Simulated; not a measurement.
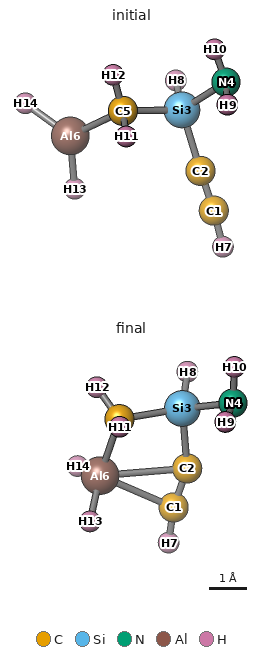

The structure of C₃H₈AlNSi before (top) and after (bottom) a relaxation, at one scale.

A ball-and-stick model, seen at a tilt.

The run prepares the start of a later molecular dynamics calculation, from a guessed geometry.

The calculation used RKS r2SCAN-D4/STO-3G.

Input
```yaml
crystal:
  periodic: [false, false, false]
  atoms:
    - { symbol: C, position_ang: [-1.948, -0.709, 2.029] }
    - { symbol: C, position_ang: [-1.2666, -0.7233, 1.062] }
    - { symbol: Si, position_ang: [-0.1887, -0.7998, -0.3894] }
    - { symbol: "N", position_ang: [0.8845, -2.294, -0.2966] }
    - { symbol: C, position_ang: [0.9924, 0.6683, -0.3993] }
    - { symbol: Al, position_ang: [-0.0544, 2.3692, -0.64] }
    - { symbol: H, position_ang: [-2.6139, -0.612, 2.8592] }
    - { symbol: H, position_ang: [-0.9176, -0.7906, -1.6158] }
    - { symbol: H, position_ang: [1.4185, -2.2132, 0.598] }
    - { symbol: H, position_ang: [1.4515, -2.297, -1.0957] }
    - { symbol: H, position_ang: [1.527, 0.7229, 0.6036] }
    - { symbol: H, position_ang: [1.7373, 0.579, -1.1956] }
    - { symbol: H, position_ang: [-1.2398, 2.7738, 0.3955] }
    - { symbol: H, position_ang: [0.205, 3.2966, -1.8861] }
basis:
  gaussian: { orbitals: STO-3G }
hamiltonian:
  xc: r2scan
  dispersion: d4
relax:
  f_tol: 0.02
  max_steps: 40
output:
  orbitals: {}
```

Command:
```bash
dft run input.yaml --threads 1 --pin off --max-ram 2048MiB --backend cpu --events-out ev --progress --plain --runs-dir out
```

Describe what moved and what it gained.

H14 moves most after the best rigid fit: 2.21 Å. Largest moves by element: H 2.21 Å, C 1.27 Å, Al 1.11 Å, Si 0.46 Å, N 0.34 Å. Some distances before and after: C1–Al6 4.493 → 2.379 Å, C2–Al6 3.732 → 2.454 Å, Al6–H13 1.625 → 1.503 Å, Al6–H14 1.575 → 1.501 Å. New bonds form, among them: C1–Al6 (4.49 → 2.38 Å). Among the angles between lasting bonds that change: C1–C2–Si3 177.8° → 157.6°, N4–Si3–C5 105.5° → 123.3°, C2–Si3–C5 110.2° → 94.2°. Among other motions, torsion angles change about Si3–C5 by about 50°. After 24 accepted moves (26 points after the start) the energy has fallen by 115.4 kJ/mol. Largest force component: 4.9 eV/Å at the start, 0.017 eV/Å at the end. The line search rejected the trial steps at points 10, 25 of the run, counted from 0.

Limits of the set-up: STO-3G is a minimal basis, so the numbers are rough.

Cost: the r2SCAN-D4/STO-3G relaxation behind this (14 atoms in its input) took 56 s (wall time) on one thread of AMD EPYC 9R45 (Zen 5), with a peak memory of 0.2 GiB. The host was shared with other jobs. The program was a development build.
